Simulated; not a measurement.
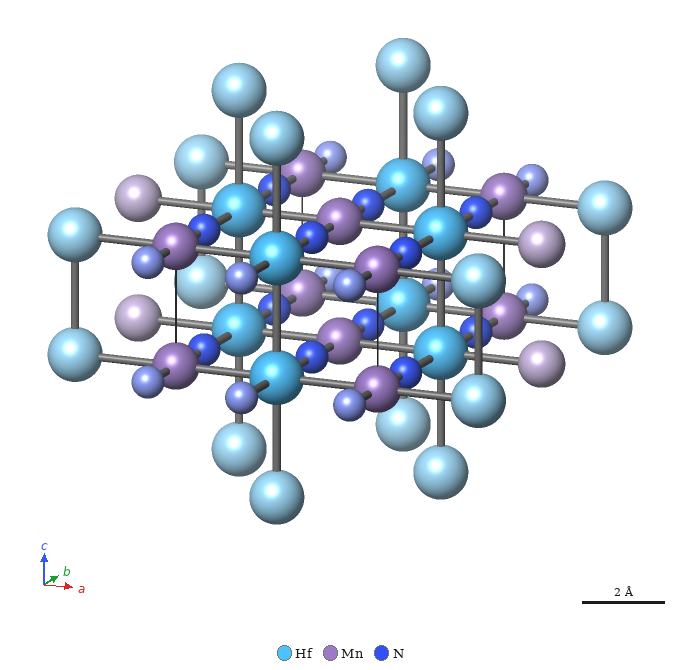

**Figure 1.** The input geometry (ball-and-stick view of the cell 2 times as large as that of the calculation, set on its symmetry axes, seen slightly off an axis; neighbours outside the cell are drawn fainter). An atom can appear more than once, as a periodic image.

# HfMnN2: single-point calculation

System: HfMnN2 (Cmmm, 4 atoms in the cell).
Method: DFT, PBE, plane waves, PAW, spin-polarised.

The structure was made by a generator, so it may or may not be a known phase.

## Output
```
Engine: dft, x86_64-unknown-linux-gnu
Pseudopotentials: kind: paw
Pseudopotential: Hf, paw, valence charge 26, recommended cutoff 420 eV (normal), Hf.paw
Pseudopotential: Mn, paw, valence charge 15, recommended cutoff 420 eV (normal), Mn.paw
Pseudopotential: N, paw, valence charge 5, recommended cutoff 420 eV (normal), N.paw
Functional definition: PBE
  parameter kappa = 0.804
  parameter beta = 0.06672455060314922
  exchange = pbe_x(kappa = kappa, mu = beta*pi^2/3)
  correlation = pbe_c(beta = beta)
Crystal: 4 atoms, lattice volume = 62.522 Å³
Basis set: ecut = 420 eV, 1215 PW (Γ), exchange–correlation on 64×64×48 points (8 copies of the dense FFT grid, shifted against one another)
Bands: 32, of which v1, the nominal top of the filled ones, is band 26 counted from 1 (25 counted from 0)
Symmetry: 8 space group operations
Space group: Cmmm (ITA 65), of the structure as read, at distance tolerance 4.0e-5 Å
Magnetic group: BNS 65.481 (UNI 579), of the structure as read, at distance tolerance 4.0e-5 Å
k-points: 45 of 200
Non-local potential: Hf, projectors of the file, l = 0: 3, l = 1: 2, l = 2: 2, l = 3: 3
Non-local potential: Mn, projectors of the file, l = 0: 3, l = 1: 2, l = 2: 3, l = 3: 1
Non-local potential: N, projectors of the file, l = 0: 2, l = 1: 2, l = 2: 1
PAW form: soft (Blöchl's): semilocal exchange-correlation on the pseudo side does not see the compensation charge
PAW one-centre angular grid: Hf, 590 points (default); XC on 64 Gauss nodes
PAW one-centre angular grid: Mn, 590 points (default); XC on 64 Gauss nodes
PAW one-centre angular grid: N, 110 points (default); XC on 64 Gauss nodes
Initial density: superposition of atomic densities (chi_scale 0.1, normalization cell, long waves kept (reshape's long-wave potential 0.01 eV rms))
Starting moments: Σ|m| = 1.53 μB on 3 of 4 sites
Initial wavefunctions: pseudopotential atomic-orbital guess
Functional: x = pbe(κ = 0.804, μ = 0.2195149727645171), c = pbe(β = 0.06672455060314922)
SCF iter   1: F=—  HF=-20384.569669 eV  |F-HF|=—  |Δ(HF+E_count)|=         —  Δρ=6.15e-2 (↑6.15e-2 ↓5.72e-2)  dr2=1.16e1  dr2_m=1.21e-1  M=0.912 μB ∫|m|=1.328 μB  β_m=0.30  ethr=3.10e-3  ⟨swp⟩=4.8  Hψ=9455  notcnv=0
Mixer restart at iter 1: flushing history
preconditioner: auto → Kerker (q_TF=auto, 2.637 Å⁻¹)  [metal: Δε(μ)=0.007 eV  Ē_g=10.565 eV  σ=0.100 eV  W_gap=0.04  n_scr=18 (ndim 8)  ℏωp=27.8 eV  f_vac=0.000  D(μ)=3.79/eV (n_scr^D=36)]
spin=Collinear: Kerker preconditioning applied to the charge; magnetization (m = ρ↑ − ρ↓) channel mixes plain (no charge-response kernel on spin).
SCF iter   2: F=—  HF=-20382.475161 eV  |F-HF|=—  |Δ(HF+E_count)|=    2.09e0  Δρ=3.59e-2 (↑3.59e-2 ↓3.25e-2)  dr2=2.98e0  dr2_m=7.07e-2  M=0.921 μB ∫|m|=1.484 μB  β_m=0.40  ethr=3.10e-3  ⟨swp⟩=3.4  Hψ=6089  notcnv=0  defer=140
SCF iter   3: F=—  HF=-20383.970488 eV  |F-HF|=—  |Δ(HF+E_count)|=    1.50e0  Δρ=1.92e-2 (↑1.92e-2 ↓1.66e-2)  dr2=7.79e-1  dr2_m=1.70e-2  M=0.935 μB ∫|m|=1.494 μB  β_m=0.54  ethr=3.10e-3  ⟨swp⟩=2.0  Hψ=4148  notcnv=0  defer=141
SCF iter   4: F=—  HF=-20385.382391 eV  |F-HF|=—  |Δ(HF+E_count)|=    1.41e0  Δρ=1.17e-2 (↑1.04e-2 ↓1.17e-2)  dr2=5.73e-1  dr2_m=3.67e-3  M=0.892 μB ∫|m|=1.408 μB  β_m=0.71  ethr=1.53e-3  ⟨swp⟩=2.4  Hψ=4861  notcnv=0  defer=149
SCF iter   5: F=—  HF=-20385.572178 eV  |F-HF|=—  |Δ(HF+E_count)|=   1.90e-1  Δρ=3.83e-3 (↑3.83e-3 ↓3.42e-3)  dr2=4.15e-2  dr2_m=3.78e-4  M=0.852 μB ∫|m|=1.346 μB  β_m=0.78  ethr=1.12e-3  ⟨swp⟩=2.2  Hψ=4854  notcnv=0  defer=150
SCF iter   6: F=—  HF=-20385.568983 eV  |F-HF|=—  |Δ(HF+E_count)|=   3.19e-3  Δρ=3.79e-3 (↑2.25e-3 ↓3.79e-3)  dr2=1.89e-2  dr2_m=5.20e-4  M=0.855 μB ∫|m|=1.354 μB  β_m=0.74  ethr=8.13e-5  ⟨swp⟩=2.1  Hψ=5154  notcnv=0  defer=144
SCF iter   7: F=—  HF=-20385.571952 eV  |F-HF|=—  |Δ(HF+E_count)|=   2.97e-3  Δρ=1.86e-3 (↑1.31e-3 ↓1.86e-3)  dr2=3.72e-3  dr2_m=8.43e-4  M=0.868 μB ∫|m|=1.378 μB  β_m=0.83  ethr=3.71e-5  ⟨swp⟩=2.2  Hψ=5215  notcnv=0  defer=145
SCF iter   8: F=—  HF=-20385.573341 eV  |F-HF|=—  |Δ(HF+E_count)|=   1.39e-3  Δρ=8.14e-4 (↑5.10e-4 ↓8.14e-4)  dr2=4.57e-4  dr2_m=1.79e-4  M=0.879 μB ∫|m|=1.399 μB  β_m=0.92  ethr=7.29e-6  ⟨swp⟩=2.1  Hψ=4470  notcnv=0  defer=145
SCF iter   9: F=—  HF=-20385.573767 eV  |F-HF|=—  |Δ(HF+E_count)|=   4.27e-4  Δρ=3.03e-4 (↑3.03e-4 ↓2.93e-4)  dr2=2.64e-4  dr2_m=2.93e-6  M=0.886 μB ∫|m|=1.413 μB  β_m=0.96  ethr=8.97e-7  ⟨swp⟩=2.1  Hψ=4973  notcnv=0  defer=145
SCF iter  10: F=—  HF=-20385.573786 eV  |F-HF|=—  |Δ(HF+E_count)|=   1.89e-5  Δρ=1.12e-4 (↑7.30e-5 ↓1.12e-4)  dr2=5.42e-6  dr2_m=3.93e-6  M=0.888 μB ∫|m|=1.415 μB  β_m=0.98  ethr=5.18e-7  ⟨swp⟩=2.0  Hψ=3608  notcnv=0  defer=144
SCF iter  11: F=—  HF=-20385.573944 eV  |F-HF|=—  |Δ(HF+E_count)|=   1.58e-4  Δρ=5.39e-5 (↑3.71e-5 ↓5.39e-5)  dr2=8.18e-7  dr2_m=1.06e-6  M=0.890 μB ∫|m|=1.417 μB  β_m=0.99  ethr=1.06e-8  ⟨swp⟩=2.0  Hψ=4863  notcnv=0  defer=144
SCF iter  12: F=—  HF=-20385.573945 eV  |F-HF|=—  |Δ(HF+E_count)|=   4.99e-7  Δρ=4.09e-5 (↑1.26e-5 ↓4.09e-5)  dr2=1.54e-6  dr2_m=2.04e-7  M=0.891 μB ∫|m|=1.418 μB  β_m=0.99  ethr=1.60e-9  ⟨swp⟩=2.0  Hψ=5087  notcnv=0  defer=144
SCF iter  13: F=—  HF=-20385.573945 eV  |F-HF|=—  |Δ(HF+E_count)|=   1.74e-7  Δρ=2.16e-5 (↑9.76e-6 ↓2.16e-5)  dr2=2.67e-7  dr2_m=1.15e-7  M=0.892 μB ∫|m|=1.419 μB  β_m=1.00  ethr=1.60e-9  ⟨swp⟩=2.0  Hψ=4260  notcnv=0  defer=144
SCF iter  14: F=—  HF=-20385.573945 eV  |F-HF|=—  |Δ(HF+E_count)|=   6.50e-8  Δρ=3.98e-6 (↑3.98e-6 ↓2.96e-6)  dr2=2.25e-8  dr2_m=9.72e-10  M=0.893 μB ∫|m|=1.420 μB  β_m=1.00  ethr=5.24e-10  ⟨swp⟩=2.0  Hψ=5047  notcnv=0  defer=144
SCF iter  15: F=-20385.573945 eV  HF=-20385.573945 eV  |F-HF|=2.03e-8  |Δ(HF+E_count)|=   1.70e-8  Δρ=3.69e-6 (↑2.04e-6 ↓3.69e-6)  dr2=2.29e-8  dr2_m=6.82e-10  M=0.893 μB ∫|m|=1.420 μB  ethr=4.41e-11  ⟨swp⟩=7.4  Hψ=11197  notcnv=0
SCF 1 converged in 15 iterations: F = -20385.573945 eV  dr2 = 2.29e-8
  greatest PAW one-centre occupation: 1.000 electrons in one spin orbital (limit 2), on the Mn atom at site 1 (counted from 0), in its partial waves of l = 0
```

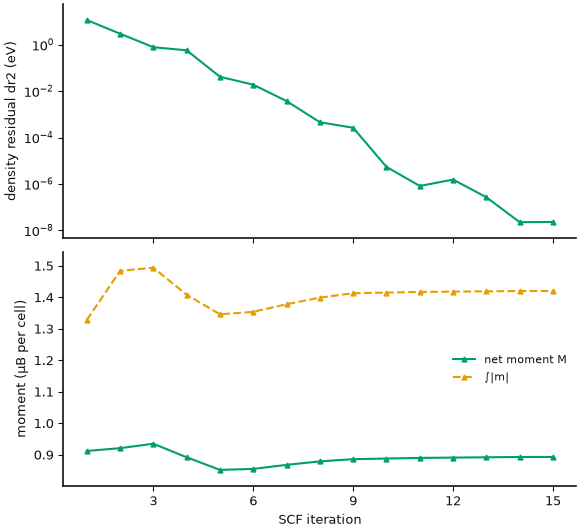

**Figure 2.** Convergence of the self-consistent field: density residual dr2 and magnetic moment against the SCF iteration. The residual falls almost steadily, with no more than small rises. The net moment stays at 0.9 μB per cell.

```
SCF converged after 15 iterations
Magnetization: 0.8929 μB (25.9464 up, 25.0536 down)
Absolute magnetization: 1.4203 μB (∫|ρ↑−ρ↓|, with the PAW one-centre terms)
Spin contamination: 0.1311 ħ² per cell (⟨S²⟩ above its minimum at these occupations)
Per-site moments (μB) at R_I (Å): [(-0.022737672126199544, 0.87561003243466), (0.8601769407875668, 0.6964231375940901), (-0.05527291456635211, 0.6964231375940901), (-0.05527291456635213, 0.6964231375940901)]
Free energy (F): -20385.573945 eV
Harris-Foulkes:  -20385.573945 eV  (|F-HF|=2.03e-8)
Internal energy: -20385.555763 eV  (E = F + TS)
E sigma→0 (E₀):  -20385.564854 eV
Entropy (-TS):   -0.018182 eV (-4.545 meV/atom)
Fermi energy:    10.943687 eV
--- Per-component energies (eV) ---
  E_band       = -450.910326
  E_kinetic    = 979.223449
  E_local      = -9048.006609  (includes V_loc(G=0)·N_el)
  E_nonlocal   = -915.061873
  E_hartree    = 3998.333654
  E_xc         = -530.284636
  E_vxc        = -559.368470  (∫ρ·V_xc dr)
  E_paw        = -8475.880394  (= ΣΔE_a)
  E_vpaw       = 1095.640249  (= ΣTr[D̂ρ^β])
  E_aug_tail   = 0.000167  (compensation charges beyond the density's cutoff)
  E_ewald      = -6393.879519
  E_smearing   = -0.018182  (= −TS)
  E_closure    = -0.000000  (closes the sum)
  Σ components = -20385.573945   (vs F -20385.573945, Δ=0.00e0)
--- Forces (eV/Å), atoms counted from 1 ---
  atom   1  Hf     0.00000000    -0.00000000     0.00000000
  atom   2  Mn    -0.00000000     0.00000000     0.00000000
  atom   3  N     -0.00000000    -0.07930422    -0.00000000
  atom   4  N      0.00000000     0.07930422     0.00000000
  max |Σ_I F_I| component: 5.55e-17 eV/Å
--- Stress (GPa, compression-positive) ---
        0.226193      -0.000000       0.000000
       -0.000000      -0.115137      -0.000000
        0.000000      -0.000000      -0.287630
  P = ⅓ Tr σ = -0.0589 GPa (-0.589 kbar)
--- Band table (eV; the first three rows and the last of 90) ---
  k-point 0 ↑: bands = ["-68.8361", "-50.8828", "-37.8385", "-37.6041", "-37.3388", "-19.6235", "-19.4921", "-19.2869", "-3.3720", "-1.2675", "-0.9062", "-0.8668", "-0.8349", "-0.8277", "-0.7636", "-0.7446", "-0.4128", "5.6630", "5.9213", "7.5260", "8.7007", "9.1996", "9.5220", "9.9445", "10.1681", "10.9222", "11.2378", "11.8223", "12.8390", "14.6646", "15.6784", "16.0851"]
  k-point 1 ↑: bands = ["-68.8357", "-50.8776", "-37.8379", "-37.6106", "-37.3382", "-19.6141", "-19.4824", "-19.3803", "-3.2976", "-1.2338", "-0.9009", "-0.8732", "-0.8307", "-0.8294", "-0.7631", "-0.7508", "-0.3856", "5.7046", "5.9976", "7.6878", "8.4879", "9.1953", "9.5720", "9.9181", "10.3890", "10.8749", "11.3551", "11.8488", "12.4875", "14.1199", "16.1278", "16.2058"]
  k-point 2 ↑: bands = ["-68.8345", "-50.8652", "-37.8364", "-37.6261", "-37.3367", "-19.6001", "-19.5912", "-19.4587", "-3.1110", "-1.1575", "-0.8885", "-0.8877", "-0.8336", "-0.8204", "-0.7637", "-0.7620", "-0.3065", "5.7995", "6.1897", "7.9048", "7.9747", "8.9817", "9.4248", "9.7012", "10.8063", "11.5433", "11.7372", "11.9205", "12.2297", "13.3574", "15.3669", "16.2388"]
  k-point 44 ↓: bands = ["-67.6523", "-50.8684", "-37.1288", "-36.2097", "-36.0079", "-19.9290", "-19.6224", "-19.4378", "-2.0231", "-1.6554", "-0.9196", "-0.8790", "-0.8433", "-0.8107", "-0.7810", "-0.7695", "-0.6363", "6.1765", "6.4522", "7.9309", "8.6812", "9.2664", "9.3935", "9.4419", "10.0071", "11.7439", "12.8802", "13.0423", "13.1187", "13.1818", "15.1193", "15.7737"]
```

This output came from the following input.

## Input
```yaml
crystal:
  lattice:
    - [2.7047041532, -3.8109895031, 0.0]
    - [2.7047041532, 3.8109895031, 0.0]
    - [0.0, 0.0, 3.032820914]
  atoms:
    - { symbol: Hf, position: [0.5, 0.5, 0.0] }
    - { symbol: Mn, position: [0.0, 0.0, 0.0], spin: 1.23 }
    - { symbol: "N", position: [0.7784960423, 0.2215039577, 0.0], spin: -0.15 }
    - { symbol: "N", position: [0.2215039577, 0.7784960423, 0.0], spin: -0.15 }
basis:
  ecutwfc: 420
kpoints:
  mp_grid: { grid: [5, 5, 8] }
hamiltonian:
  xc: pbe
scf:
  occupations: { method: gaussian, width: 0.1 }
output:
  forces: true
  eigenvalues: true
  stress: true
magnetization:
  spin_polarized: true
```

Launch command:
```bash
dft run input.yaml --threads 1 --pin off --max-ram 2560MiB --backend cpu --events-out ev --progress --plain --runs-dir out
```

## Summary

| quantity | value |
| --- | --- |
| outcome | converged |
| space group (tolerance 0.01 Å) | Cmmm (65) |
| electrons treated | 51 |
| free energy | −20385.5739 eV |
| Fermi energy | 10.944 eV |
| gap on the k-point mesh | none (metallic) |
| net moment of the cell | 0.89 μB |
| integrated absolute moment | 1.42 μB |
| pressure | −0.06 GPa |
| largest force (length of the vector) | 0.079 eV/Å |
| hardware | 1 thread of Intel Xeon @ 2.50GHz (Skylake/Cascade Lake), 128 GiB of memory available, shared host |
| wall time | 19 s |
| peak memory | 0.5 GiB |

Settings chosen away from the usual ones: kpoints.mp_grid.grid set to [5, 5, 8] (from [10, 10, 16]). These settings are looser than, or depart from, a standard set-up, so the numbers are not reference values for this system. Spin–orbit coupling is left out, which matters for Hf.
